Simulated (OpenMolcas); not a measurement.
# Single-point calculation, with input and output: SiNH$_{4}$F (part 1 of 2)

System: SiNH$_{4}$F, SMILES N[SiH2]F.
Method: CASSCF/aug-cc-pVDZ (OpenMolcas 26.06).

A bond length was changed on purpose from its optimised value.

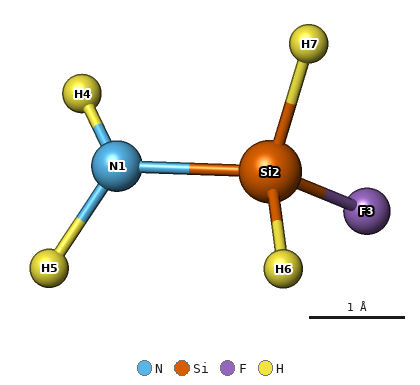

**Figure 1.** The input geometry (ball-and-stick view, seen at a tilt; atoms are numbered from 1 in the order of the input).

## Summary

| quantity | value |
| --- | --- |
| outcome | converged |
| total energy | −445.292288 hartree |
| CASSCF energy | −445.292288 hartree |
| basis functions | 109 |
| hardware | 1 thread of Intel Xeon (Sapphire Rapids), 64 GiB of memory available, shared host |
| wall time | 24 s |
| peak memory | 0.64 GiB |

## Remarks

The record of the run, not the program, notes: an active orbital turned away from the chosen space; an active orbital is nearly full or empty.

## The input
```
* FH4NSi CASSCF
>>> EXPORT MOLCAS_PRINT=2

&GATEWAY
  BASLIB=$CurrDir
  BASISSET
  N.aug-cc-pVDZ....
  N1 -0.485305 0.286653 -0.735234 angstrom
  End of Basis
  BASISSET
  Si.aug-cc-pVDZ....
  Si2 0.807295 -0.168047 0.263366 angstrom
  End of Basis
  BASISSET
  F.aug-cc-pVDZ....
  F3 0.791295 -1.706247 0.719766 angstrom
  End of Basis
  BASISSET
  H.aug-cc-pVDZ....
  H4 -0.510405 0.052753 -1.713634 angstrom
  H5 -1.682200 0.513500 -0.258400 angstrom
  H6 0.732095 0.623853 1.510666 angstrom
  H7 2.065595 0.015653 -0.492334 angstrom
  End of Basis

&SEWARD

&RASSCF
  FILEORB=$CurrDir/step1.ScfOrb
  SPIN=1
  NACTEL=8 0 0
  INACTIVE=13
  RAS2=7
  ORBLISTING=NoCore
  ORBAPPEAR=Compact
```

Launched with:
```bash
export MOLCAS_MEM=1860
pymolcas step2.input > step2.log
```

## Output
```
--- Start Module: gateway ---

                                              &GATEWAY

                       available to each process: 1.9 GB of memory, 1 thread

 Basis Set     1 Label: N.AUG-CC-PVDZ....
 Basis set is read from library:.
 basistype.tbl is not found

 Basis Set     2 Label: SI.AUG-CC-PVDZ....
 Basis set is read from library:.
 basistype.tbl is not found

 Basis Set     3 Label: F.AUG-CC-PVDZ....
 Basis set is read from library:.
 basistype.tbl is not found

 Basis Set     4 Label: H.AUG-CC-PVDZ....
 Basis set is read from library:.
 basistype.tbl is not found

++    Symmetry information:
      ---------------------

                    Character Table for C1

                             E
                    a        1  x, y, xy, Rz, z, xz, Ry, yz, Rx, I
--

++    Basis set information:
      ----------------------

      Basis set label: N.AUG-CC-PVDZ.........

      Electronic valence basis set:
      ------------------
      Associated Effective Charge   7.000000 au
      Associated Actual Charge      7.000000 au
      Nuclear Model: Point charge

      Shell  nPrim  nBasis  Cartesian Spherical Contaminant
         s      10       4        X
         p       5       3        X
         d       2       2                 X

      Basis set label: SI.AUG-CC-PVDZ.........

      Electronic valence basis set:
      ------------------
      Associated Effective Charge  14.000000 au
      Associated Actual Charge     14.000000 au
      Nuclear Model: Point charge

      Shell  nPrim  nBasis  Cartesian Spherical Contaminant
         s      13       5        X
         p       9       4        X
         d       2       2                 X

      Basis set label: F.AUG-CC-PVDZ.........

      Electronic valence basis set:
      ------------------
      Associated Effective Charge   9.000000 au
      Associated Actual Charge      9.000000 au
      Nuclear Model: Point charge

      Shell  nPrim  nBasis  Cartesian Spherical Contaminant
         s      10       4        X
         p       5       3        X
         d       2       2                 X

      Basis set label: H.AUG-CC-PVDZ.........

      Electronic valence basis set:
      ------------------
      Associated Effective Charge   1.000000 au
      Associated Actual Charge      1.000000 au
      Nuclear Model: Point charge

      Shell  nPrim  nBasis  Cartesian Spherical Contaminant
         s       5       3        X
         p       2       2        X
--

++    Molecular structure info:
      -------------------------

                    ************************************************
                    **** Cartesian Coordinates / bohr, angstrom ****
                    ************************************************

     Center  Label                x              y              z                     x              y              z
        1      N1              -0.917094       0.541696      -1.389391             -0.485305       0.286653      -0.735234
        2      SI2              1.525566      -0.317563       0.497690              0.807295      -0.168047       0.263366
        3      F3               1.495331      -3.224340       1.360161              0.791295      -1.706247       0.719766
        4      H4              -0.964526       0.099689      -3.238299             -0.510405       0.052753      -1.713634
        5      H5              -3.178897       0.970374      -0.488305             -1.682200       0.513500      -0.258400
        6      H6               1.383459       1.178911       2.854745              0.732095       0.623853       1.510666
        7      H7               3.903409       0.029580      -0.930376              2.065595       0.015653      -0.492334

                    ***************************************
                    *    InterNuclear Distances / bohr    *
                    ***************************************

               1 N1            2 SI2           3 F3            4 H4            5 H5            6 H6
    1 N1       0.000000
    2 SI2      3.204058        0.000000
    3 F3       5.250033        3.032181        0.000000
    4 H4       1.901600        4.509132        6.184326        0.000000
    5 H5       2.472140        4.976238        6.546821        3.636482        0.000000
    6 H6       4.869423        2.795593        4.651335        6.618379        5.659909        0.000000
    7 H7       4.869312        2.795356        4.651171        5.387783        7.158183        4.690230

               7 H7
    7 H7       0.000000

                    *******************************************
                    *    InterNuclear Distances / angstrom    *
                    *******************************************

               1 N1            2 SI2           3 F3            4 H4            5 H5            6 H6
    1 N1       0.000000
    2 SI2      1.695514        0.000000
    3 F3       2.778198        1.604561        0.000000
    4 H4       1.006283        2.386130        3.272604        0.000000
    5 H5       1.308200        2.633312        3.464428        1.924343        0.000000
    6 H6       2.576787        1.479364        2.461380        3.502295        2.995095        0.000000
    7 H7       2.576729        1.479239        2.461294        2.851092        3.787947        2.481963

               7 H7
    7 H7       0.000000

                    **************************************
                    *    Valence Bond Angles / degree    *
                    **************************************
                          Atom centers                 Phi
                      4 H4       1 N1       5 H5       111.83
                      6 H6       2 SI2      7 H7       114.05
--

            Nuclear Potential Energy            117.30375266 au

--- Stop Module: gateway /rc=_RC_ALL_IS_WELL_ ---

--- Start Module: seward ---

                                              &SEWARD

                       available to each process: 1.9 GB of memory, 1 thread

               SEWARD will generate:
                  Multipole Moment integrals up to order  2
                  Kinetic Energy integrals
                  Nuclear Attraction integrals (point charge)
                  One-Electron Hamiltonian integrals
                  Velocity integrals
                  Orbital angular momentum around (  0.9137  -0.9269   0.2845 )
                  Velocity quadrupole around (  0.9137  -0.9269   0.2845 )
                  Two-Electron Repulsion integrals

                   Integrals are discarded if absolute value <: 1.00E-14
                   Integral cutoff threshold is set to       <: 1.00E-16

            Nuclear Potential Energy            117.30375266 au

      Basis set specifications :
      Symmetry species         a
      Basis functions          109

--- Stop Module: seward /rc=_RC_ALL_IS_WELL_ ---
--- Module seward spent 3 seconds ---

--- Start Module: rasscf ---

                                              &RASSCF

                       available to each process: 1.9 GB of memory, 1 thread

      Header of the ONEINT file:
      --------------------------

      OrdInt status: non-squared

      Cartesian coordinates in angstrom:
      -----------------------------------------------------
      No.  Label        X            Y            Z
      -----------------------------------------------------
       1   N1        -0.48530500   0.28665300  -0.73523400
       2   SI2        0.80729500  -0.16804700   0.26336600
       3   F3         0.79129500  -1.70624700   0.71976600
       4   H4        -0.51040500   0.05275300  -1.71363400
       5   H5        -1.68220000   0.51350000  -0.25840000
       6   H6         0.73209500   0.62385300   1.51066600
       7   H7         2.06559500   0.01565300  -0.49233400
      -----------------------------------------------------
      Nuclear repulsion energy =  117.30375266

++    Wave function specifications:
      -----------------------------

      Number of closed shell electrons          26
      Number of electrons in active shells       8
      Max number of holes in RAS1 space          0
      Max nr of electrons in RAS3 space          0
      Number of inactive orbitals               13
      Number of active orbitals                  7
      Number of secondary orbitals              89
      Spin quantum number                      0.0
      State symmetry                             1
--

++    Orbital specifications:
      -----------------------

      Symmetry species                           1
                                                 a
      Frozen orbitals                            0
      Inactive orbitals                         13
      Active orbitals                            7
      RAS1 orbitals                              0
      RAS2 orbitals                              7
      RAS3 orbitals                              0
      Secondary orbitals                        89
      Deleted orbitals                           0
      Number of basis functions                109
--

++    CI expansion specifications:
      ----------------------------

      Number of CSFs                           490
      Number of spin combinations              630
      Number of determinants                  1225
      Number of root(s) required                 1
      Root chosen for geometry opt.              1
      CI root used                               1

      highest root included in the CI            1
      max. size of the explicit Hamiltonian    200
--

++    Optimization specifications:
      ----------------------------

      RASSCF algorithm: Conventional
      Maximum number of macro iterations       200
      Maximum number of SX iterations          100
      Threshold for RASSCF energy            1.000E-08
      Threshold for max MO rotation          1.000E-01
      Threshold for max BLB element          1.000E-04
      Level shift parameter                  5.000E-01
      Make Quasi-Newton update
--

      The MO-coefficients are taken from the file:
      step1.ScfOrb
      Title: SCF orbitals

      Total molecular charge    0.00

      ************************************************************************************************************************
      *                                            Wave function control section                                             *
      ************************************************************************************************************************

                                         RASSCF iterations: Energy and convergence statistics
                                         ----------------------------------------------------
```
